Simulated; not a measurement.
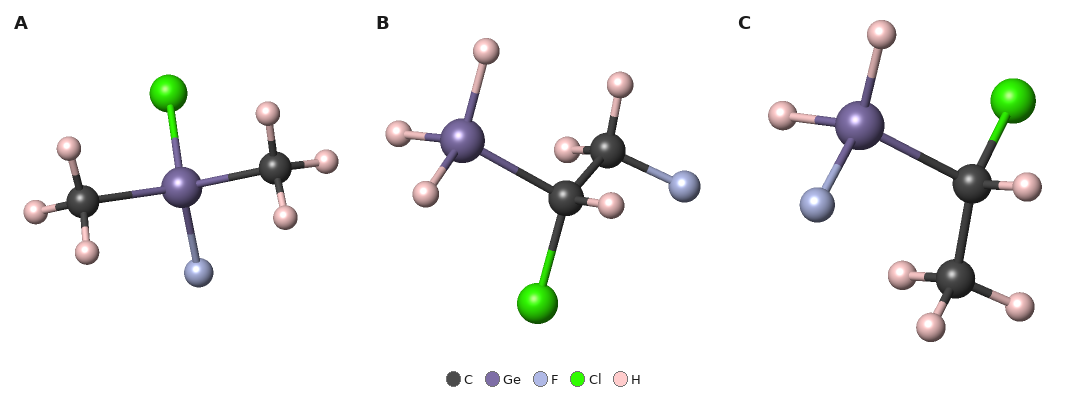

Source: calculation with the program.

### Which panel belongs to which SMILES?
(1) [CH3][Ge]([CH3])([F])[Cl]
(2) C[C@@H](Cl)[GeH2][F]
(3) FC[C@H](Cl)[GeH3]

A is (1), B is (3), C is (2).

Run times: 3 timed runs behind this (inputs of 11 atoms) took 13 to 23 s of wall time each, on 2 threads of AMD EPYC 7R13, plus one NVIDIA H100 GPU for 2 of the runs. The hosts and some GPUs were shared, and the program was a development build.
